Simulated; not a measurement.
**Run report: CH8O2Si2, molecular dynamics (part 1 of 3)**

CH8O2Si2, computed with RKS PBE0-D4/STO-3G.

One setting was made poor on purpose. It belongs to a series of runs on one base structure; here: dynamics from the start. Figures and captions count atoms from 1; the log counts them from 0 in places.

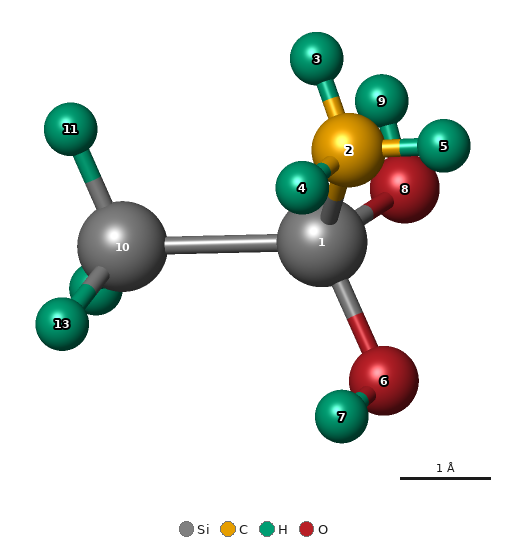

Fig. 1: The input geometry (ball-and-stick view, seen at a tilt; atoms are numbered from 1 in the order of the input).

The input:
```yaml
crystal:
  periodic: [false, false, false]
  atoms:
    - { symbol: Si, position_ang: [-0.079662, -0.017564, -0.099776] }
    - { symbol: C, position_ang: [0.076279, -0.054626, 1.777982] }
    - { symbol: H, position_ang: [-0.90462, -0.127893, 2.258] }
    - { symbol: H, position_ang: [0.666232, -0.913377, 2.113166] }
    - { symbol: H, position_ang: [0.563773, 0.850111, 2.153409] }
    - { symbol: O, position_ang: [1.445351, 0.241253, -0.833993] }
    - { symbol: H, position_ang: [2.005065, -0.548868, -0.525541] }
    - { symbol: O, position_ang: [-0.889951, 1.401976, -0.609698] }
    - { symbol: H, position_ang: [-1.76172, 1.388834, -0.087608] }
    - { symbol: Si, position_ang: [-1.088667, -1.938662, -0.782675] }
    - { symbol: H, position_ang: [-2.229602, -2.245875, 0.048045] }
    - { symbol: H, position_ang: [-1.550466, -1.858983, -2.147704] }
    - { symbol: H, position_ang: [-0.179214, -3.057326, -0.693107] }
basis:
  gaussian: { orbitals: STO-3G }
hamiltonian:
  xc: pbe0
  dispersion: d4
md:
  timestep: 4.0
  n_steps: 40
  ensemble: nvt_nose_hoover
  temperature: 300.0
  initial_velocities: maxwell_boltzmann
  seed: 750587
  nose_hoover: { tau: 100.0, chain_length: 5 }
```

Run on 1 thread of Arm Neoverse V2, 24 GiB of memory available, shared host.

Command:
```bash
dft run input.yaml --threads 1 --pin off --max-ram 2048MiB --backend cpu --events-out ev --progress --plain --runs-dir out
```

What the program printed:
```
Engine: dft, aarch64-unknown-linux-gnu
Functional definition: PBE0
  parameter a = 0.25
  parameter kappa = 0.804
  parameter beta = 0.06672455060314922
  exchange = (1 - a)*pbe_x(kappa = kappa, mu = beta*pi^2/3) + a*exact_x
  correlation = pbe_c(beta = beta)
568 factors; integrals over basis functions are off by at most 1.3e-5 eV
mean field evaluation 1: about -20750.1170 eV, gradient 3.3e1 eV
mean field evaluation 2: about -20748.0328 eV, gradient 4.4e1 eV
mean field evaluation 4: about -20753.8253 eV, gradient 1.3e0 eV
mean field evaluation 8: about -20753.7990 eV, gradient 8.2e-3 eV
mean field -20753.79898421 eV, -762.6880452396 hartree, gradient 4.7e-5 eV, S^2 0.000000; 0 other end points of the search recorded, 0 dependent functions left out
the calculation of the forces begins
reference -20753.79900316 eV, -762.6880459359 hartree; 29, 29 occupied and 12, 12 virtual orbitals, 568 factors
md step     0: t =     0.00 fs  T =   300.0 K  F+E_penalty+E_count = -20754.04774981 eV  E_kin = 0.426558 eV  conserved = -20753.62119182 eV  (21 SCF iters)
these checks for a lower state are left out or cut short: starts, cluster_reference, orbital_swaps, neighbouring_geometries, increment
568 factors; integrals over basis functions are off by at most 1.6e-5 eV
mean field evaluation 16: about -20753.0754 eV, gradient 1.6e-1 eV
mean field -20753.07554143 eV, -762.6614592077 hartree, gradient 2.1e-5 eV, S^2 0.000000; 0 other end points of the search recorded, 0 dependent functions left out
[... from here on the field's lines of each further geometry are left out, up to the last ...]
md step     1: t =     4.00 fs  T =   350.8 K  F+E_penalty+E_count = -20753.32611242 eV  E_kin = 0.498837 eV  conserved = -20752.82724186 eV  (25 SCF iters, 7 dispersion substeps)
md step     2: t =     8.00 fs  T = 172632.3 K  F+E_penalty+E_count = -20731.68005277 eV  E_kin = 245.459005 eV  conserved = -20409.50253558 eV  (28 SCF iters, 9 dispersion substeps)
md step     3: t =    12.00 fs  T = 376239.0 K  F+E_penalty+E_count = -20724.55862314 eV  E_kin = 534.959196 eV  conserved = -19532.04730664 eV  (87 SCF iters, 147 dispersion substeps)
md step     4: t =    16.00 fs  T = 153228.7 K  F+E_penalty+E_count = -20714.79819543 eV  E_kin = 217.869744 eV  conserved = -19477.55175216 eV  (103 SCF iters, 177 dispersion substeps)
md step     5: t =    20.00 fs  T = 69786.9 K  F+E_penalty+E_count = -20713.40508676 eV  E_kin = 99.227249 eV  conserved = -19477.68751373 eV  (111 SCF iters, 177 dispersion substeps)
md step     6: t =    24.00 fs  T = 39038.5 K  F+E_penalty+E_count = -20712.93176835 eV  E_kin = 55.507352 eV  conserved = -19476.71744334 eV  (526 SCF iters, 177 dispersion substeps)
md step     7: t =    28.00 fs  T = 25519.9 K  F+E_penalty+E_count = -20715.07715227 eV  E_kin = 36.285787 eV  conserved = -19476.68622910 eV  (104 SCF iters, 177 dispersion substeps)
md step     8: t =    32.00 fs  T = 30867.1 K  F+E_penalty+E_count = -20714.30664276 eV  E_kin = 43.888628 eV  conserved = -19451.22953514 eV  (66 SCF iters, 177 dispersion substeps)
md step     9: t =    36.00 fs  T = 57391.7 K  F+E_penalty+E_count = -20710.75470940 eV  E_kin = 81.603002 eV  conserved = -19378.16957092 eV  (148 SCF iters, 177 dispersion substeps)
md step    10: t =    40.00 fs  T = 32134.8 K  F+E_penalty+E_count = -20708.06156601 eV  E_kin = 45.691138 eV  conserved = -19379.07752081 eV  (281 SCF iters, 177 dispersion substeps)
md step    11: t =    44.00 fs  T = 21589.5 K  F+E_penalty+E_count = -20708.85187781 eV  E_kin = 30.697284 eV  conserved = -19378.77048273 eV  (147 SCF iters, 177 dispersion substeps)
md step    12: t =    48.00 fs  T = 17246.9 K  F+E_penalty+E_count = -20716.25566623 eV  E_kin = 24.522624 eV  conserved = -19382.04847595 eV  (91 SCF iters, 177 dispersion substeps)
md step    13: t =    52.00 fs  T = 11067.4 K  F+E_penalty+E_count = -20715.01683886 eV  E_kin = 15.736244 eV  conserved = -19382.89228824 eV  (84 SCF iters, 177 dispersion substeps)
md step    14: t =    56.00 fs  T =  8096.7 K  F+E_penalty+E_count = -20716.90607376 eV  E_kin = 11.512361 eV  conserved = -19385.07524413 eV  (77 SCF iters, 177 dispersion substeps)
md step    15: t =    60.00 fs  T = 28772.1 K  F+E_penalty+E_count = -20713.87798135 eV  E_kin = 40.909908 eV  conserved = -19344.36475161 eV  (80 SCF iters, 177 dispersion substeps)
md step    16: t =    64.00 fs  T = 74580.1 K  F+E_penalty+E_count = -20706.58049193 eV  E_kin = 106.042392 eV  conserved = -19232.74429748 eV  (157 SCF iters, 177 dispersion substeps)
md step    17: t =    68.00 fs  T = 42394.0 K  F+E_penalty+E_count = -20706.73110961 eV  E_kin = 60.278395 eV  conserved = -19232.80390261 eV  (303 SCF iters, 177 dispersion substeps)
md step    18: t =    72.00 fs  T = 26702.1 K  F+E_penalty+E_count = -20707.25809160 eV  E_kin = 37.966660 eV  conserved = -19232.90113904 eV  (177 SCF iters, 177 dispersion substeps)
md step    19: t =    76.00 fs  T = 18000.3 K  F+E_penalty+E_count = -20707.76663181 eV  E_kin = 25.593912 eV  conserved = -19232.97042427 eV  (163 SCF iters, 177 dispersion substeps)
md step    20: t =    80.00 fs  T = 12762.9 K  F+E_penalty+E_count = -20707.94376766 eV  E_kin = 18.146992 eV  conserved = -19232.97372665 eV  (257 SCF iters, 177 dispersion substeps)
md step    21: t =    84.00 fs  T =  9394.4 K  F+E_penalty+E_count = -20707.95994768 eV  E_kin = 13.357515 eV  conserved = -19232.97270432 eV  (399 SCF iters, 177 dispersion substeps)
md step    22: t =    88.00 fs  T =  7167.7 K  F+E_penalty+E_count = -20707.92906182 eV  E_kin = 10.191499 eV  conserved = -19232.91855717 eV  (112 SCF iters, 177 dispersion substeps)
md step    23: t =    92.00 fs  T =  5730.9 K  F+E_penalty+E_count = -20708.15278348 eV  E_kin = 8.148540 eV  conserved = -19232.95283534 eV  (107 SCF iters, 177 dispersion substeps)
md step    24: t =    96.00 fs  T =  4678.3 K  F+E_penalty+E_count = -20708.27103987 eV  E_kin = 6.651956 eV  conserved = -19232.92849102 eV  (101 SCF iters, 177 dispersion substeps)
md step    25: t =   100.00 fs  T =  3883.3 K  F+E_penalty+E_count = -20708.34316969 eV  E_kin = 5.521535 eV  conserved = -19232.89331907 eV  (100 SCF iters, 177 dispersion substeps)
md step    26: t =   104.00 fs  T =  3254.6 K  F+E_penalty+E_count = -20708.46851563 eV  E_kin = 4.627582 eV  conserved = -19232.95931567 eV  (97 SCF iters, 177 dispersion substeps)
md step    27: t =   108.00 fs  T =  2778.3 K  F+E_penalty+E_count = -20708.57034835 eV  E_kin = 3.950365 eV  conserved = -19232.99033392 eV  (89 SCF iters, 177 dispersion substeps)
md step    28: t =   112.00 fs  T =  2401.1 K  F+E_penalty+E_count = -20708.66428121 eV  E_kin = 3.414083 eV  conserved = -19233.02140485 eV  (88 SCF iters, 177 dispersion substeps)
md step    29: t =   116.00 fs  T =  2095.0 K  F+E_penalty+E_count = -20708.72923101 eV  E_kin = 2.978785 eV  conserved = -19233.03426821 eV  (86 SCF iters, 177 dispersion substeps)
md step    30: t =   120.00 fs  T =  1801.8 K  F+E_penalty+E_count = -20708.69043427 eV  E_kin = 2.561959 eV  conserved = -19233.01522198 eV  (86 SCF iters, 177 dispersion substeps)
md step    31: t =   124.00 fs  T =  1559.0 K  F+E_penalty+E_count = -20708.64589876 eV  E_kin = 2.216695 eV  conserved = -19232.99373276 eV  (84 SCF iters, 177 dispersion substeps)
md step    32: t =   128.00 fs  T =  1411.1 K  F+E_penalty+E_count = -20708.67833464 eV  E_kin = 2.006339 eV  conserved = -19232.96815706 eV  (84 SCF iters, 177 dispersion substeps)
md step    33: t =   132.00 fs  T =  1315.9 K  F+E_penalty+E_count = -20708.79230209 eV  E_kin = 1.871017 eV  conserved = -19232.98405902 eV  (84 SCF iters, 137 dispersion substeps)
md step    34: t =   136.00 fs  T =  1230.3 K  F+E_penalty+E_count = -20708.87866164 eV  E_kin = 1.749316 eV  conserved = -19232.98440795 eV  (87 SCF iters, 137 dispersion substeps)
md step    35: t =   140.00 fs  T =  1131.5 K  F+E_penalty+E_count = -20708.88946560 eV  E_kin = 1.608847 eV  conserved = -19232.95120953 eV  (86 SCF iters, 137 dispersion substeps)
md step    36: t =   144.00 fs  T =  1033.5 K  F+E_penalty+E_count = -20708.93458389 eV  E_kin = 1.469548 eV  conserved = -19232.97345460 eV  (83 SCF iters, 137 dispersion substeps)
md step    37: t =   148.00 fs  T =   952.1 K  F+E_penalty+E_count = -20708.93203631 eV  E_kin = 1.353744 eV  conserved = -19232.94404327 eV  (81 SCF iters, 137 dispersion substeps)
md step    38: t =   152.00 fs  T =   892.0 K  F+E_penalty+E_count = -20709.02217349 eV  E_kin = 1.268350 eV  conserved = -19232.99239625 eV  (90 SCF iters, 137 dispersion substeps)
md step    39: t =   156.00 fs  T =   827.4 K  F+E_penalty+E_count = -20709.04581027 eV  E_kin = 1.176385 eV  conserved = -19232.99403437 eV  (91 SCF iters, 137 dispersion substeps)
the calculation of the forces begins
reference -20708.94747399 eV, -761.0397826403 hartree; 29, 29 occupied and 12, 12 virtual orbitals, 534 factors
534 factors; integrals over basis functions are off by at most 3.2e-5 eV
mean field evaluation 864: about -20708.9474 eV, gradient 2.8e-6 eV
mean field evaluation 896: about -20708.8664 eV, gradient 1.0e-1 eV
mean field evaluation 928: about -20654.3512 eV, gradient 4.5e1 eV
mean field evaluation 960: about -20708.9465 eV, gradient 4.7e-2 eV
mean field evaluation 992: about -20708.9323 eV, gradient 1.3e0 eV
mean field evaluation 1024: about -20708.8887 eV, gradient 1.5e0 eV
mean field -20708.94743012 eV, -761.0397810281 hartree, gradient 2.8e-6 eV, S^2 0.000000; 9 other end points of the search recorded, 0 dependent functions left out
the calculation of the forces begins
reference -20708.94747399 eV, -761.0397826403 hartree; 29, 29 occupied and 12, 12 virtual orbitals, 534 factors
md step    40: t =   160.00 fs  T =   783.8 K  F+E_penalty+E_count = -20709.11103971 eV  E_kin = 1.114487 eV  conserved = -19233.01842071 eV  (1078 SCF iters, 137 dispersion substeps)
```

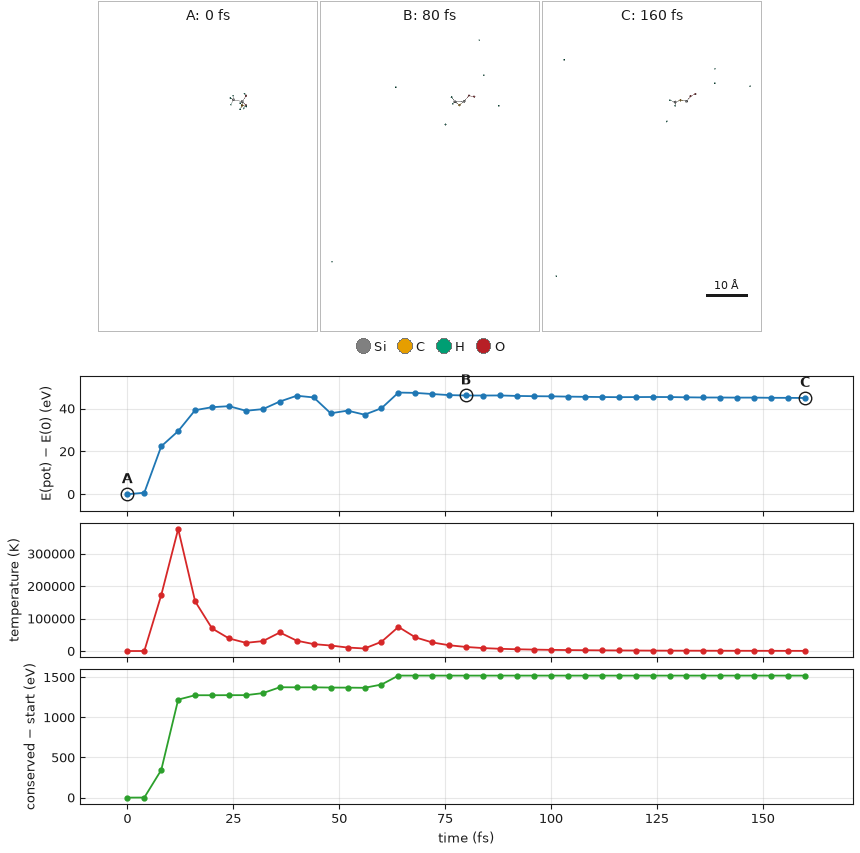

Fig. 2: Frames of the molecular dynamics (ball-and-stick, seen at a tilt) above the curves, on which the letters mark them. The trajectory kept here has 41 frames over 160 fs. The temperature starts at 300 K, ranges from 300 to 376239 K and averages 3195 K over the second half. The potential energy ends 44.937 eV above its first value. The conserved quantity stays within 1500 eV. After an unweighted best fit of the last frame on the first, the root-mean-square displacement is 20.31 Å, and H7 has moved furthest (48.43 Å).

```
Total energy: -20709.11108358 eV, -761.0457951821 hartree
Atom 0 at     0.325746     0.170964    -0.655808 Å, force     1.165535    -0.826686    -0.541640 eV/Å
Atom 1 at    -0.453776    -0.537682     0.711159 Å, force    -0.416831     0.229254     0.516871 eV/Å
Atom 2 at     2.534672     9.802102   -18.404045 Å, force    -0.003654    -0.003433    -0.003303 eV/Å
Atom 3 at     2.705289    -5.228840     3.837555 Å, force    -0.003143     0.008087    -0.002731 eV/Å
Atom 4 at     2.210334    12.677545     8.529214 Å, force    -0.000015    -0.004953    -0.001664 eV/Å
Atom 5 at    -0.167808     2.813834    -1.531451 Å, force     0.227820     0.763829    -0.847543 eV/Å
Atom 6 at    22.269347   -46.021991    16.362694 Å, force    -0.000428     0.000366     0.000118 eV/Å
Atom 7 at    -0.196812     1.698163    -0.838671 Å, force    -0.798254     0.780974     0.850108 eV/Å
Atom 8 at   -19.705014   -11.147158    28.596180 Å, force     0.000447    -0.000332    -0.000156 eV/Å
Atom 9 at    -0.868460    -2.150438     0.452217 Å, force     0.635465    -0.625282    -0.875608 eV/Å
Atom 10 at    -1.834391    -2.848226     1.195680 Å, force    -0.684554    -0.452098     0.821975 eV/Å
Atom 11 at    -7.806101     0.174524   -27.965903 Å, force     0.003665     0.003395     0.003423 eV/Å
Atom 12 at    -0.277105    -3.050793    -0.530943 Å, force    -0.126054     0.126880     0.080150 eV/Å
Dipole moment:    -0.027029     0.052547    -0.479386 e Å
```

Trajectory as extended XYZ (Å, eV, eV/Å), 41 frames, from step=0 to step=40:
```
13
Properties=species:S:1:pos:R:3:forces:R:3 step=0 time_fs=0.0 energy=-20754.04775 temperature=300.0
Si   -0.0797   -0.0176   -0.0998   -0.0048  -0.0077  -0.0059
C     0.0763   -0.0546    1.7780    0.0027   0.0033   0.0102
H    -0.9046   -0.1279    2.2580   -0.0017  -0.0006  -0.0022
H     0.6662   -0.9134    2.1132    0.0019  -0.0024  -0.0035
H     0.5638    0.8501    2.1534    0.0016   0.0016  -0.0002
O     1.4454    0.2413   -0.8340   -0.0017   0.0037  -0.0008
H     2.0051   -0.5489   -0.5255   -0.0007  -0.0006   0.0002
O    -0.8900    1.4020   -0.6097    0.0015   0.0003   0.0019
H    -1.7617    1.3888   -0.0876    0.0002  -0.0011  -0.0003
Si   -1.0887   -1.9387   -0.7827    0.0019   0.0025   0.0029
H    -2.2296   -2.2459    0.0480   -0.0017   0.0019  -0.0027
H    -1.5505   -1.8590   -2.1477    0.0020  -0.0013  -0.0020
H    -0.1792   -3.0573   -0.6931   -0.0011   0.0004   0.0026
13
Properties=species:S:1:pos:R:3:forces:R:3 step=1 time_fs=4.0 energy=-20753.32611 temperature=350.8
Si   -0.0864   -0.0311   -0.1073    0.0068   1.2436   0.2595
C     0.0923   -0.0731    1.7987   -2.1863  -0.3658  -0.8966
H    -0.9697   -0.1782    2.2186    2.0247   0.1798  -0.2044
H     0.7235   -0.9000    2.1120   -0.1085  -0.4152   0.2068
H     0.5662    0.8336    2.1393   -0.0123   0.6624   0.4082
O     1.4463    0.2382   -0.8323    2.3986  -3.8697   1.3919
H     1.9920   -0.7057   -0.4605   -1.9665   3.7660  -1.5478
O    -0.9058    1.4321   -0.6293   -1.6970  -1.3052   1.8486
H    -1.8032    1.3038   -0.0476    1.7771   0.6147  -1.3869
Si   -1.0799   -1.9239   -0.7763   -1.9189   0.5301  -1.5603
H    -2.2128   -2.2218    0.1031    0.3074   0.0790  -0.4414
H    -1.5270   -1.9194   -2.2316    0.4143   0.0695   1.7613
H    -0.1730   -2.9718   -0.6438    0.9606  -1.1893   0.1613
13
Properties=species:S:1:pos:R:3:forces:R:3 step=2 time_fs=8.0 energy=-20731.68005 temperature=172632.3
Si   -0.0930   -0.0377   -0.1133    1.2168   4.1128  -1.0456
C     0.0803   -0.0962    1.8078   17.0811   3.3512  -6.2081
H    -0.7245   -0.2009    2.1479  -14.7966  -1.8876   6.7256
H     0.7642   -0.9503    2.1425   -1.1773   1.4364  -0.5975
H     0.5668    0.9186    2.1877   -1.3774  -2.7570  -0.9210
O     1.4703    0.1978   -0.8172  -51.9158 110.4332 -40.6030
H     1.6774   -0.2846   -0.6331   51.0424 -111.8424  41.6380
O    -0.9380    1.4497   -0.6310   24.8001   1.8413 -13.7894
H    -1.5723    1.3129   -0.2201  -24.5733  -3.8325  15.0145
Si   -1.0816   -1.9062   -0.7786    3.9345  -2.6505   3.6177
H    -2.1490   -2.1856    0.0905   -0.9669  -0.2260   0.5213
H    -1.4401   -1.9693   -2.0457   -1.3270  -0.0331  -4.0075
H    -0.0196   -3.0684   -0.5698   -1.9407   2.0543  -0.3453
13
Properties=species:S:1:pos:R:3:forces:R:3 step=3 time_fs=12.0 energy=-20724.55862 temperature=376239.0
Si   -0.0921   -0.0231   -0.1226    1.3557   2.6312   0.5645
C     0.2596   -0.0758    1.7461  -11.9482 -14.0007 -21.8394
H    -2.4897   -0.4644    2.9791    0.1998   0.5785  -0.9259
H     0.6388   -0.7978    2.0858    6.2695 -12.9649   6.0552
H     0.3865    0.6175    2.1013    4.7026  27.1640  14.0710
O     1.0589    1.0806   -1.1416   -6.7072  -0.6829   2.6266
H     8.1415  -14.6384    4.6994   -0.0028   0.0044  -0.0009
O    -0.7562    1.4774   -0.7461    5.3266  -1.4180  -0.7801
H    -4.6279    0.8174    1.6245    0.7543  -0.4530   0.4728
Si   -1.0643   -1.9062   -0.7632   -4.6151   1.1930  -4.1322
H    -2.2303   -2.1895    0.1499    1.0421   0.3588  -0.9780
H    -1.5523   -2.0090   -2.4388    1.2049   0.4231   4.3560
H    -0.1650   -2.8678   -0.5625    2.4179  -2.8335   0.5104
13
Properties=species:S:1:pos:R:3:forces:R:3 step=4 time_fs=16.0 energy=-20714.79819 temperature=153228.7
Si   -0.0858   -0.0040   -0.1252    0.8516   2.0968  -6.7780
C     0.2388   -0.2037    1.4952    1.4845  -1.6947   6.6923
H    -3.4311   -0.5400    3.3239   -0.9972   0.3767  -0.2411
H     1.3130   -2.2504    2.7723   -0.6307   1.4186  -1.1265
H     0.8450    3.6702    3.7206   -0.0012  -0.0131  -0.0075
O     0.7840    1.5581   -1.2994   -1.9819  -2.4304   1.8719
H    11.6746  -22.4840    7.6141   -0.0009   0.0020  -0.0003
O    -0.6171    1.4820   -0.8149    0.4384   1.1334  -0.5945
H    -6.2088    0.4928    2.6888    1.0128  -0.3764   0.2304
Si   -1.0746   -1.9011   -0.7725    3.9987  -3.1245   0.4050
H    -2.1507   -2.1489    0.0660   -1.4107  -0.2821   0.9326
H    -1.4691   -1.9803   -2.1318   -0.2007   0.2207  -0.7144
H     0.0420   -3.0938   -0.4980   -2.5627   2.6730  -0.6699
```

Time and hardware: the PBE0-D4/STO-3G dynamics run behind this (13 atoms in its input) took 2.3 min of wall time on one thread of Arm Neoverse V2. The machine was shared, and the program was a development build.
